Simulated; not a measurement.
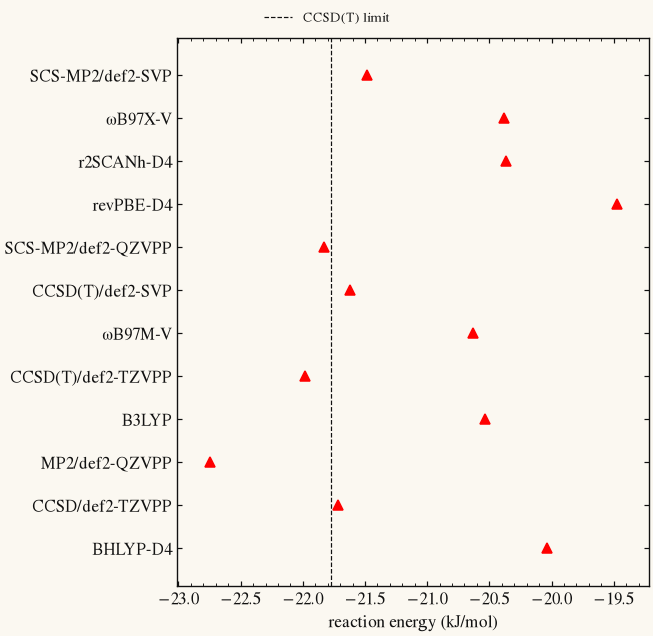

Electronic reaction energy of BSiNH₆ (B[SiH2]N) + CH₅FSSi (F[SiH2]CS) → SiNH₄F (N[SiH2]F) + CH₇BSSi (B[SiH2]CS) (SMILES in brackets) at several levels (functionals in def2-TZVPP unless a basis is named), isolated molecules at PBE0-D4 triple-zeta geometries, minima by their frequencies, no zero-point or thermal terms. The line is frozen-core CCSD(T) at the basis limit (MP2 extrapolated from triple and quadruple zeta, plus CCSD(T) less MP2 in a smaller set). No dispersion term is added to B3LYP. The distance of SCS-MP2/def2-SVP, SCS-MP2/def2-QZVPP, CCSD(T)/def2-SVP, CCSD(T)/def2-TZVPP, MP2/def2-QZVPP and CCSD/def2-TZVPP to the limit includes basis error.

### What range do the values span, the line included?

From −22.8 kJ/mol (MP2/def2-QZVPP) to −19.5 kJ/mol (revPBE-D4).

### Which level comes closest to the line (CCSD(T) limit), and which misses most?

Closest CCSD/def2-TZVPP (−21.7 kJ/mol) and SCS-MP2/def2-QZVPP (−21.8 kJ/mol), against −21.8 kJ/mol; farthest revPBE-D4 (−19.5 kJ/mol).

Known limits of this run: one conformer of each flexible molecule.
